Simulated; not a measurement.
**Molecular dynamics, with input and output: Si2PNH6 (part 2 of 5)**

The same run, continued: Si2PNH6; RKS r2SCAN/def2-SVP. It belongs to a series of runs on one base structure; here: dynamics from the highest image of the converged band.

Geometry of the input (Å):
```
Si -1.2643  1.3283  -0.6093
N  0.1916  0.3129  0.0077
Si 0.2622  -1.2490  0.8272
P  1.6205  -0.6769  -0.8208
H  -2.2919  0.4035  -1.2164
H  -0.2214  1.3436  0.6840
H  -0.6871  2.0858  -1.7696
H  -0.8350  -2.2150  0.5655
H  0.6822  -1.1860  2.2509
H  2.6264  -0.1986  0.0841
```

### Log, continued
```
md step   109: t =    54.50 fs  T =  2014.8 K  F+E_penalty+E_count = -26618.53347091 eV  E_kin = 2.083420 eV  conserved = -26616.45005063 eV  (30 SCF iters)
md step   110: t =    55.00 fs  T =  2141.6 K  F+E_penalty+E_count = -26618.66500050 eV  E_kin = 2.214566 eV  conserved = -26616.45043490 eV  (30 SCF iters)
md step   111: t =    55.50 fs  T =  2261.7 K  F+E_penalty+E_count = -26618.78968759 eV  E_kin = 2.338736 eV  conserved = -26616.45095176 eV  (30 SCF iters)
md step   112: t =    56.00 fs  T =  2367.9 K  F+E_penalty+E_count = -26618.90025538 eV  E_kin = 2.448630 eV  conserved = -26616.45162494 eV  (30 SCF iters)
md step   113: t =    56.50 fs  T =  2451.2 K  F+E_penalty+E_count = -26618.98719530 eV  E_kin = 2.534767 eV  conserved = -26616.45242813 eV  (30 SCF iters)
md step   114: t =    57.00 fs  T =  2500.8 K  F+E_penalty+E_count = -26619.03923870 eV  E_kin = 2.585990 eV  conserved = -26616.45324847 eV  (29 SCF iters)
md step   115: t =    57.50 fs  T =  2505.9 K  F+E_penalty+E_count = -26619.04516296 eV  E_kin = 2.591322 eV  conserved = -26616.45384052 eV  (30 SCF iters)
md step   116: t =    58.00 fs  T =  2459.6 K  F+E_penalty+E_count = -26618.99730027 eV  E_kin = 2.543407 eV  conserved = -26616.45389320 eV  (30 SCF iters)
md step   117: t =    58.50 fs  T =  2362.5 K  F+E_penalty+E_count = -26618.89611002 eV  E_kin = 2.442980 eV  conserved = -26616.45313007 eV  (30 SCF iters)
md step   118: t =    59.00 fs  T =  2226.5 K  F+E_penalty+E_count = -26618.75391894 eV  E_kin = 2.302344 eV  conserved = -26616.45157474 eV  (29 SCF iters)
md step   119: t =    59.50 fs  T =  2074.1 K  F+E_penalty+E_count = -26618.59444017 eV  E_kin = 2.144762 eV  conserved = -26616.44967803 eV  (30 SCF iters)
md step   120: t =    60.00 fs  T =  1931.9 K  F+E_penalty+E_count = -26618.44592802 eV  E_kin = 1.997691 eV  conserved = -26616.44823746 eV  (30 SCF iters)
md step   121: t =    60.50 fs  T =  1820.0 K  F+E_penalty+E_count = -26618.32985231 eV  E_kin = 1.881979 eV  conserved = -26616.44787318 eV  (30 SCF iters)
md step   122: t =    61.00 fs  T =  1744.0 K  F+E_penalty+E_count = -26618.25201747 eV  E_kin = 1.803434 eV  conserved = -26616.44858355 eV  (30 SCF iters)
md step   123: t =    61.50 fs  T =  1694.8 K  F+E_penalty+E_count = -26618.20230572 eV  E_kin = 1.752518 eV  conserved = -26616.44978733 eV  (30 SCF iters)
md step   124: t =    62.00 fs  T =  1655.4 K  F+E_penalty+E_count = -26618.16262026 eV  E_kin = 1.711809 eV  conserved = -26616.45081158 eV  (30 SCF iters)
md step   125: t =    62.50 fs  T =  1610.4 K  F+E_penalty+E_count = -26618.11656438 eV  E_kin = 1.665277 eV  conserved = -26616.45128698 eV  (30 SCF iters)
md step   126: t =    63.00 fs  T =  1551.0 K  F+E_penalty+E_count = -26618.05510863 eV  E_kin = 1.603870 eV  conserved = -26616.45123817 eV  (30 SCF iters)
md step   127: t =    63.50 fs  T =  1475.8 K  F+E_penalty+E_count = -26617.97690937 eV  E_kin = 1.526049 eV  conserved = -26616.45086026 eV  (30 SCF iters)
md step   128: t =    64.00 fs  T =  1388.0 K  F+E_penalty+E_count = -26617.88568837 eV  E_kin = 1.435308 eV  conserved = -26616.45038023 eV  (30 SCF iters)
md step   129: t =    64.50 fs  T =  1293.1 K  F+E_penalty+E_count = -26617.78710526 eV  E_kin = 1.337165 eV  conserved = -26616.44994076 eV  (30 SCF iters)
md step   130: t =    65.00 fs  T =  1196.2 K  F+E_penalty+E_count = -26617.68660351 eV  E_kin = 1.236997 eV  conserved = -26616.44960639 eV  (30 SCF iters)
md step   131: t =    65.50 fs  T =  1101.5 K  F+E_penalty+E_count = -26617.58838939 eV  E_kin = 1.139011 eV  conserved = -26616.44937836 eV  (30 SCF iters)
md step   132: t =    66.00 fs  T =  1011.6 K  F+E_penalty+E_count = -26617.49531012 eV  E_kin = 1.046080 eV  conserved = -26616.44923039 eV  (30 SCF iters)
md step   133: t =    66.50 fs  T =   928.4 K  F+E_penalty+E_count = -26617.40919602 eV  E_kin = 0.960072 eV  conserved = -26616.44912437 eV  (30 SCF iters)
md step   134: t =    67.00 fs  T =   853.3 K  F+E_penalty+E_count = -26617.33138056 eV  E_kin = 0.882355 eV  conserved = -26616.44902605 eV  (30 SCF iters)
md step   135: t =    67.50 fs  T =   787.5 K  F+E_penalty+E_count = -26617.26320056 eV  E_kin = 0.814291 eV  conserved = -26616.44890951 eV  (31 SCF iters)
md step   136: t =    68.00 fs  T =   732.6 K  F+E_penalty+E_count = -26617.20635141 eV  E_kin = 0.757585 eV  conserved = -26616.44876649 eV  (31 SCF iters)
md step   137: t =    68.50 fs  T =   690.9 K  F+E_penalty+E_count = -26617.16300664 eV  E_kin = 0.714404 eV  conserved = -26616.44860274 eV  (31 SCF iters)
md step   138: t =    69.00 fs  T =   664.6 K  F+E_penalty+E_count = -26617.13570892 eV  E_kin = 0.687272 eV  conserved = -26616.44843655 eV  (30 SCF iters)
md step   139: t =    69.50 fs  T =   656.4 K  F+E_penalty+E_count = -26617.12706020 eV  E_kin = 0.678764 eV  conserved = -26616.44829583 eV  (31 SCF iters)
md step   140: t =    70.00 fs  T =   668.3 K  F+E_penalty+E_count = -26617.13927408 eV  E_kin = 0.691063 eV  conserved = -26616.44821104 eV  (31 SCF iters)
md step   141: t =    70.50 fs  T =   701.6 K  F+E_penalty+E_count = -26617.17369080 eV  E_kin = 0.725483 eV  conserved = -26616.44820796 eV  (31 SCF iters)
md step   142: t =    71.00 fs  T =   756.3 K  F+E_penalty+E_count = -26617.23036815 eV  E_kin = 0.782066 eV  conserved = -26616.44830200 eV  (31 SCF iters)
md step   143: t =    71.50 fs  T =   831.0 K  F+E_penalty+E_count = -26617.30784314 eV  E_kin = 0.859350 eV  conserved = -26616.44849340 eV  (31 SCF iters)
md step   144: t =    72.00 fs  T =   922.9 K  F+E_penalty+E_count = -26617.40313064 eV  E_kin = 0.954364 eV  conserved = -26616.44876685 eV  (31 SCF iters)
md step   145: t =    72.50 fs  T =  1027.8 K  F+E_penalty+E_count = -26617.51196774 eV  E_kin = 1.062872 eV  conserved = -26616.44909592 eV  (30 SCF iters)
md step   146: t =    73.00 fs  T =  1140.9 K  F+E_penalty+E_count = -26617.62924335 eV  E_kin = 1.179797 eV  conserved = -26616.44944612 eV  (30 SCF iters)
md step   147: t =    73.50 fs  T =  1256.9 K  F+E_penalty+E_count = -26617.74953275 eV  E_kin = 1.299748 eV  conserved = -26616.44978433 eV  (30 SCF iters)
md step   148: t =    74.00 fs  T =  1370.8 K  F+E_penalty+E_count = -26617.86761654 eV  E_kin = 1.417534 eV  conserved = -26616.45008227 eV  (30 SCF iters)
md step   149: t =    74.50 fs  T =  1478.2 K  F+E_penalty+E_count = -26617.97892253 eV  E_kin = 1.528606 eV  conserved = -26616.45031696 eV  (30 SCF iters)
md step   150: t =    75.00 fs  T =  1575.7 K  F+E_penalty+E_count = -26618.07987045 eV  E_kin = 1.629398 eV  conserved = -26616.45047227 eV  (30 SCF iters)
md step   151: t =    75.50 fs  T =  1661.0 K  F+E_penalty+E_count = -26618.16813803 eV  E_kin = 1.717613 eV  conserved = -26616.45052543 eV  (30 SCF iters)
md step   152: t =    76.00 fs  T =  1733.4 K  F+E_penalty+E_count = -26618.24294175 eV  E_kin = 1.792479 eV  conserved = -26616.45046293 eV  (30 SCF iters)
md step   153: t =    76.50 fs  T =  1793.8 K  F+E_penalty+E_count = -26618.30522976 eV  E_kin = 1.854947 eV  conserved = -26616.45028285 eV  (30 SCF iters)
md step   154: t =    77.00 fs  T =  1844.8 K  F+E_penalty+E_count = -26618.35766169 eV  E_kin = 1.907649 eV  conserved = -26616.45001308 eV  (30 SCF iters)
md step   155: t =    77.50 fs  T =  1890.1 K  F+E_penalty+E_count = -26618.40420046 eV  E_kin = 1.954488 eV  conserved = -26616.44971272 eV  (30 SCF iters)
md step   156: t =    78.00 fs  T =  1933.9 K  F+E_penalty+E_count = -26618.44924226 eV  E_kin = 1.999773 eV  conserved = -26616.44946960 eV  (30 SCF iters)
md step   157: t =    78.50 fs  T =  1979.6 K  F+E_penalty+E_count = -26618.49638620 eV  E_kin = 2.047025 eV  conserved = -26616.44936096 eV  (30 SCF iters)
md step   158: t =    79.00 fs  T =  2028.8 K  F+E_penalty+E_count = -26618.54731784 eV  E_kin = 2.097891 eV  conserved = -26616.44942713 eV  (29 SCF iters)
md step   159: t =    79.50 fs  T =  2080.7 K  F+E_penalty+E_count = -26618.60122679 eV  E_kin = 2.151574 eV  conserved = -26616.44965269 eV  (30 SCF iters)
md step   160: t =    80.00 fs  T =  2132.4 K  F+E_penalty+E_count = -26618.65501605 eV  E_kin = 2.205044 eV  conserved = -26616.44997192 eV  (30 SCF iters)
md step   161: t =    80.50 fs  T =  2179.6 K  F+E_penalty+E_count = -26618.70421441 eV  E_kin = 2.253913 eV  conserved = -26616.45030166 eV  (30 SCF iters)
md step   162: t =    81.00 fs  T =  2218.0 K  F+E_penalty+E_count = -26618.74414698 eV  E_kin = 2.293568 eV  conserved = -26616.45057916 eV  (30 SCF iters)
md step   163: t =    81.50 fs  T =  2243.6 K  F+E_penalty+E_count = -26618.77087544 eV  E_kin = 2.320107 eV  conserved = -26616.45076795 eV  (30 SCF iters)
md step   164: t =    82.00 fs  T =  2254.1 K  F+E_penalty+E_count = -26618.78173935 eV  E_kin = 2.330878 eV  conserved = -26616.45086094 eV  (30 SCF iters)
md step   165: t =    82.50 fs  T =  2248.0 K  F+E_penalty+E_count = -26618.77548808 eV  E_kin = 2.324621 eV  conserved = -26616.45086690 eV  (30 SCF iters)
md step   166: t =    83.00 fs  T =  2225.5 K  F+E_penalty+E_count = -26618.75216221 eV  E_kin = 2.301359 eV  conserved = -26616.45080327 eV  (30 SCF iters)
md step   167: t =    83.50 fs  T =  2187.6 K  F+E_penalty+E_count = -26618.71287342 eV  E_kin = 2.262190 eV  conserved = -26616.45068362 eV  (30 SCF iters)
md step   168: t =    84.00 fs  T =  2136.3 K  F+E_penalty+E_count = -26618.65958548 eV  E_kin = 2.209063 eV  conserved = -26616.45052231 eV  (30 SCF iters)
md step   169: t =    84.50 fs  T =  2073.9 K  F+E_penalty+E_count = -26618.59488992 eV  E_kin = 2.144556 eV  conserved = -26616.45033400 eV  (30 SCF iters)
md step   170: t =    85.00 fs  T =  2003.3 K  F+E_penalty+E_count = -26618.52175198 eV  E_kin = 2.071612 eV  conserved = -26616.45013993 eV  (30 SCF iters)
md step   171: t =    85.50 fs  T =  1927.5 K  F+E_penalty+E_count = -26618.44317630 eV  E_kin = 1.993212 eV  conserved = -26616.44996434 eV  (30 SCF iters)
md step   172: t =    86.00 fs  T =  1849.0 K  F+E_penalty+E_count = -26618.36182242 eV  E_kin = 1.911992 eV  conserved = -26616.44983051 eV  (30 SCF iters)
md step   173: t =    86.50 fs  T =  1769.6 K  F+E_penalty+E_count = -26618.27963758 eV  E_kin = 1.829881 eV  conserved = -26616.44975638 eV  (30 SCF iters)
md step   174: t =    87.00 fs  T =  1690.3 K  F+E_penalty+E_count = -26618.19759941 eV  E_kin = 1.747855 eV  conserved = -26616.44974454 eV  (30 SCF iters)
md step   175: t =    87.50 fs  T =  1611.0 K  F+E_penalty+E_count = -26618.11566934 eV  E_kin = 1.665883 eV  conserved = -26616.44978664 eV  (30 SCF iters)
md step   176: t =    88.00 fs  T =  1530.9 K  F+E_penalty+E_count = -26618.03293886 eV  E_kin = 1.583073 eV  conserved = -26616.44986608 eV  (30 SCF iters)
md step   177: t =    88.50 fs  T =  1448.6 K  F+E_penalty+E_count = -26617.94791707 eV  E_kin = 1.497956 eV  conserved = -26616.44996059 eV  (30 SCF iters)
md step   178: t =    89.00 fs  T =  1362.4 K  F+E_penalty+E_count = -26617.85889058 eV  E_kin = 1.408838 eV  conserved = -26616.45005226 eV  (29 SCF iters)
md step   179: t =    89.50 fs  T =  1270.8 K  F+E_penalty+E_count = -26617.76425705 eV  E_kin = 1.314134 eV  conserved = -26616.45012343 eV  (30 SCF iters)
md step   180: t =    90.00 fs  T =  1172.7 K  F+E_penalty+E_count = -26617.66284953 eV  E_kin = 1.212697 eV  conserved = -26616.45015227 eV  (30 SCF iters)
md step   181: t =    90.50 fs  T =  1067.8 K  F+E_penalty+E_count = -26617.55432023 eV  E_kin = 1.104212 eV  conserved = -26616.45010820 eV  (30 SCF iters)
md step   182: t =    91.00 fs  T =   957.1 K  F+E_penalty+E_count = -26617.43962260 eV  E_kin = 0.989668 eV  conserved = -26616.44995504 eV  (30 SCF iters)
md step   183: t =    91.50 fs  T =   843.2 K  F+E_penalty+E_count = -26617.32158846 eV  E_kin = 0.871941 eV  conserved = -26616.44964704 eV  (31 SCF iters)
md step   184: t =    92.00 fs  T =   731.4 K  F+E_penalty+E_count = -26617.20552905 eV  E_kin = 0.756362 eV  conserved = -26616.44916665 eV  (31 SCF iters)
md step   185: t =    92.50 fs  T =   629.4 K  F+E_penalty+E_count = -26617.09942828 eV  E_kin = 0.650882 eV  conserved = -26616.44854598 eV  (31 SCF iters)
md step   186: t =    93.00 fs  T =   546.8 K  F+E_penalty+E_count = -26617.01335350 eV  E_kin = 0.565471 eV  conserved = -26616.44788250 eV  (31 SCF iters)
md step   187: t =    93.50 fs  T =   493.7 K  F+E_penalty+E_count = -26616.95786829 eV  E_kin = 0.510537 eV  conserved = -26616.44733091 eV  (30 SCF iters)
md step   188: t =    94.00 fs  T =   478.3 K  F+E_penalty+E_count = -26616.94164255 eV  E_kin = 0.494594 eV  conserved = -26616.44704901 eV  (31 SCF iters)
md step   189: t =    94.50 fs  T =   504.8 K  F+E_penalty+E_count = -26616.96908884 eV  E_kin = 0.521965 eV  conserved = -26616.44712397 eV  (31 SCF iters)
md step   190: t =    95.00 fs  T =   572.0 K  F+E_penalty+E_count = -26617.03907569 eV  E_kin = 0.591545 eV  conserved = -26616.44753097 eV  (31 SCF iters)
md step   191: t =    95.50 fs  T =   674.2 K  F+E_penalty+E_count = -26617.14530297 eV  E_kin = 0.697148 eV  conserved = -26616.44815464 eV  (31 SCF iters)
md step   192: t =    96.00 fs  T =   801.9 K  F+E_penalty+E_count = -26617.27806278 eV  E_kin = 0.829216 eV  conserved = -26616.44884664 eV  (31 SCF iters)
md step   193: t =    96.50 fs  T =   944.8 K  F+E_penalty+E_count = -26617.42650996 eV  E_kin = 0.977022 eV  conserved = -26616.44948822 eV  (30 SCF iters)
md step   194: t =    97.00 fs  T =  1093.3 K  F+E_penalty+E_count = -26617.58053818 eV  E_kin = 1.130524 eV  conserved = -26616.45001424 eV  (30 SCF iters)
md step   195: t =    97.50 fs  T =  1239.2 K  F+E_penalty+E_count = -26617.73186554 eV  E_kin = 1.281461 eV  conserved = -26616.45040493 eV  (30 SCF iters)
md step   196: t =    98.00 fs  T =  1376.8 K  F+E_penalty+E_count = -26617.87440741 eV  E_kin = 1.423736 eV  conserved = -26616.45067101 eV  (30 SCF iters)
md step   197: t =    98.50 fs  T =  1502.2 K  F+E_penalty+E_count = -26618.00417311 eV  E_kin = 1.553344 eV  conserved = -26616.45082894 eV  (30 SCF iters)
md step   198: t =    99.00 fs  T =  1613.1 K  F+E_penalty+E_count = -26618.11899422 eV  E_kin = 1.668099 eV  conserved = -26616.45089501 eV  (28 SCF iters)
md step   199: t =    99.50 fs  T =  1709.1 K  F+E_penalty+E_count = -26618.21821752 eV  E_kin = 1.767329 eV  conserved = -26616.45088866 eV  (30 SCF iters)
these checks for a lower state are left out or cut short: starts, cluster_reference, orbital_swaps, neighbouring_geometries, increment
1119 factors; their error is unknown
mean field -26618.30237377 eV, -978.2045697028 hartree, gradient 1.8e-5 eV, S^2 0.000000; 0 other end points of the search recorded, 0 dependent functions left out
the calculation of the forces begins
reference -26618.30238488 eV, -978.2045701111 hartree; 28, 28 occupied and 70, 70 virtual orbitals, 1119 factors
1119 factors; their error is unknown
mean field evaluation 1632: about -26618.3024 eV, gradient 4.3e-4 eV
mean field -26618.30237377 eV, -978.2045697028 hartree, gradient 1.8e-5 eV, S^2 0.000000; 1 other end points of the search recorded, 0 dependent functions left out
the calculation of the forces begins
reference -26618.30238488 eV, -978.2045701111 hartree; 28, 28 occupied and 70, 70 virtual orbitals, 1119 factors
md step   200: t =   100.00 fs  T =  1790.5 K  F+E_penalty+E_count = -26618.30237377 eV  E_kin = 1.851544 eV  conserved = -26616.45082949 eV  (28 SCF iters)
```

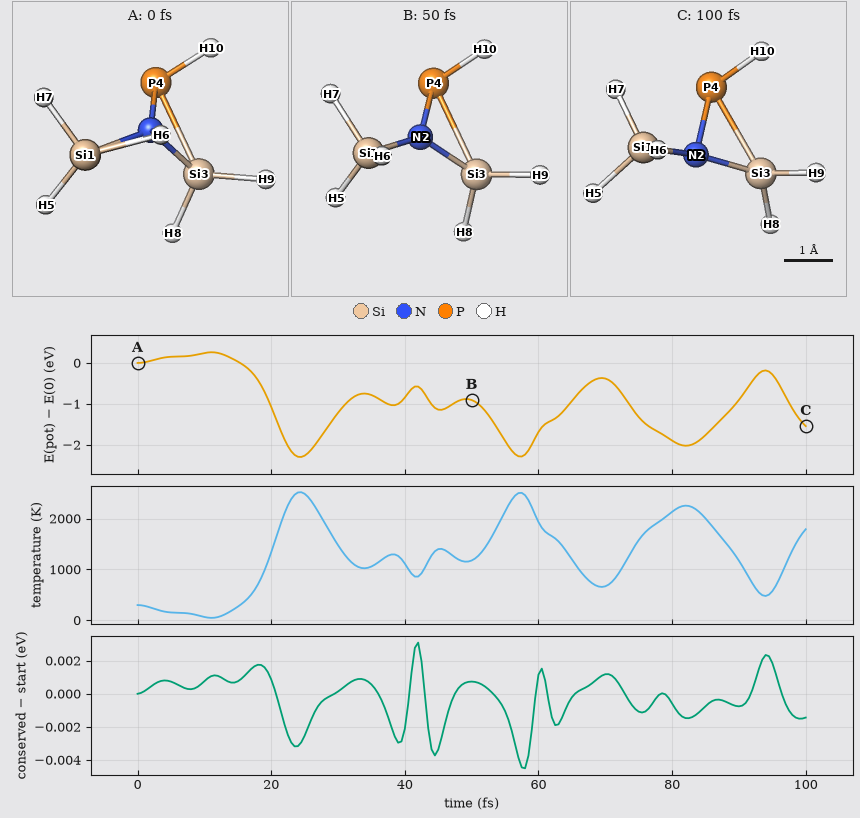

**Figure 1.** Frames of the molecular dynamics (ball-and-stick, seen at a tilt) above the curves, on which the letters mark them. The trajectory kept here has 201 frames over 100 fs. The temperature starts at 300 K, ranges from 48 to 2518 K and averages 1497 K over the second half. The potential energy ends 1.543 eV below its first value. The conserved quantity stays within 0.0076 eV. After an unweighted best fit of the last frame on the first, the root-mean-square displacement is 0.72 Å, and H6 has moved furthest (1.64 Å).

```
Total energy: -26618.30238488 eV, -978.2045701111 hartree
Atom 0 at    -1.056483     1.416477    -0.615952 Å, force    -0.681250    -2.085541    -1.038878 eV/Å
Atom 1 at    -0.208557    -0.102646    -0.126577 Å, force     0.367318     1.461752    -0.429318 eV/Å
Atom 2 at     0.399691    -1.318308     0.869223 Å, force    -0.414146    -1.106681     1.568790 eV/Å
Atom 3 at     1.488240    -0.551500    -0.786094 Å, force     0.362038     0.695318    -0.457067 eV/Å
Atom 4 at    -2.151226     0.606880    -1.431146 Å, force    -0.058864     1.401534     1.037628 eV/Å
Atom 5 at    -1.448704     2.727264     0.244544 Å, force     0.465532    -1.590857    -0.671509 eV/Å
Atom 6 at    -0.156203     1.606884    -1.757531 Å, force     0.324158     1.187692    -0.243830 eV/Å
Atom 7 at    -0.075125    -2.711439     1.063200 Å, force    -0.330833    -0.070436    -0.356980 eV/Å
Atom 8 at     0.705017    -0.787698     2.180877 Å, force     0.388109     0.146051     0.915911 eV/Å
Atom 9 at     2.403140     0.188845     0.110915 Å, force    -0.422063    -0.038831    -0.324746 eV/Å
Dipole moment:    -0.008233     0.115396     0.291275 e Å
```

### Trajectory as extended XYZ (Å, eV, eV/Å), 74 of the 201 frames kept, from step=0 to step=200
```
10
Properties=species:S:1:pos:R:3:forces:R:3 step=0 time_fs=0.0 energy=-26616.75962 temperature=300.0
Si   -1.2643    1.3283   -0.6093   -0.0002   0.0223   0.0020
N     0.1916    0.3129    0.0077    0.0185  -0.0088   0.0312
Si    0.2622   -1.2490    0.8272    0.0072  -0.0094  -0.0102
P     1.6205   -0.6769   -0.8208    0.0087  -0.0120  -0.0005
H    -2.2919    0.4035   -1.2164   -0.0047  -0.0048  -0.0043
H    -0.2214    1.3436    0.6840   -0.0101   0.0085  -0.0157
H    -0.6871    2.0858   -1.7696   -0.0052  -0.0064   0.0024
H    -0.8350   -2.2150    0.5655   -0.0085   0.0026   0.0040
H     0.6822   -1.1860    2.2509   -0.0022  -0.0031  -0.0061
H     2.6264   -0.1986    0.0841   -0.0036   0.0111  -0.0027
10
Properties=species:S:1:pos:R:3:forces:R:3 step=3 time_fs=1.5 energy=-26616.72713 temperature=268.9
Si   -1.2631    1.3286   -0.6087   -0.4100  -0.0763  -0.2902
N     0.1891    0.3129    0.0029    0.1268  -0.0903  -0.0367
Si    0.2621   -1.2520    0.8309    0.1344   0.0373   0.4213
P     1.6220   -0.6764   -0.8208   -0.2561  -0.1642  -0.1941
H    -2.3162    0.4148   -1.2437    0.2359   0.1637   0.1860
H    -0.1960    1.3791    0.6384   -0.0131  -0.0234   0.2604
H    -0.7231    2.1178   -1.7676    0.0675  -0.0757   0.0061
H    -0.8416   -2.2158    0.5454    0.0956   0.0955   0.0764
H     0.7028   -1.2140    2.2906   -0.2240   0.0169  -0.6423
H     2.6036   -0.1850    0.0772    0.2429   0.1166   0.2132
10
Properties=species:S:1:pos:R:3:forces:R:3 step=5 time_fs=2.5 energy=-26616.68344 temperature=226.9
Si   -1.2624    1.3288   -0.6083   -0.6153  -0.1000  -0.4429
N     0.1875    0.3128   -0.0003    0.1936  -0.1337  -0.0755
Si    0.2622   -1.2541    0.8336    0.1942   0.0680   0.5661
P     1.6229   -0.6762   -0.8208   -0.3840  -0.2426  -0.2747
H    -2.3299    0.4241   -1.2600    0.3518   0.2333   0.2881
H    -0.1793    1.4025    0.6108   -0.0258  -0.0478   0.4090
H    -0.7463    2.1383   -1.7662    0.1099  -0.1228   0.0123
H    -0.8450   -2.2154    0.5329    0.1461   0.1385   0.1184
H     0.7141   -1.2324    2.3102   -0.3263   0.0418  -0.9121
H     2.5910   -0.1746    0.0749    0.3559   0.1653   0.3113
```

Run time: the r2SCAN/def2-SVP dynamics run behind this (10 atoms in its input) took 12 min of wall time on 2 threads of Arm Neoverse V1, with a peak memory of 0.17 GiB. Launch command: `dft run input.yaml --threads 2 --pin off --max-ram 3072MiB --backend cpu --events-out ev --progress --plain --runs-dir out`. The host was shared, and the program was a development build.
